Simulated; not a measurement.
# What passes: Cu chain with one Mg atom in line

The transmission of a Cu chain with one Mg atom in line, at zero bias (LDA). The grey steps count the channels that the perfect lead has open at each energy, the most that could pass. Where they leave the plot they lie above its upper end. The atoms stand where they were built, without relaxation. Both spins are treated alike.

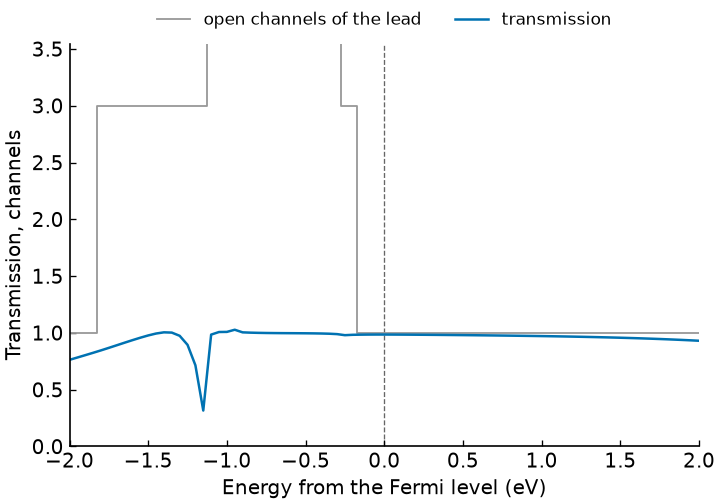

At the Fermi level the lead offers one channel for each spin, of which 0.986 gets through. That makes a conductance of 0.986 G₀ (G₀ = 2e²/h). From −0.1 to 1.6 eV over 95 % of what the lead offers passes. The leads are straight, evenly spaced chains, which a free chain of such atoms needn't be.

Unless a measurement is named, the values are calculated.

Run time: 2.2 min on 2 threads of Arm Neoverse V2, shared host (SCF and transmission, LDA, MgCu10, 11 atoms, k-mesh 1×1×3, cutoff 420 eV).
